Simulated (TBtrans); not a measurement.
# Eigenchannels: ethenedithiol between two carbon chains

The transmission of ethenedithiol between two carbon chains is taken apart here into eigenchannels, independent ways through the junction (PBE in SIESTA and TBtrans, DZP basis). They are numbered by size at each energy, so that one number can stand for different waves at different energies. Both spins are treated alike.

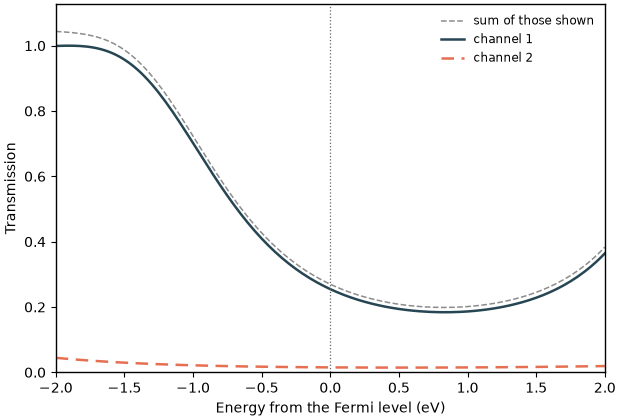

At the Fermi level channel 1, channel 2 and channel 3 pass 0.25, 0.02 and 0.00 of an electron wave for each spin; at low temperature one of them carries about 95 % of the current. The leads are straight, evenly spaced chains, which a free chain of such atoms needn't be.

Values given without a source come from calculations.

Measured cost: 3.6 s on 2 MPI ranks of Intel Xeon 6975P-C (Granite Rapids), shared host (TBtrans, transmission, PBE, HC9S, 22 atoms, k-mesh 1×1×2, basis DZP, transverse mesh 1×1). The earlier runs whose files it reads are not counted.
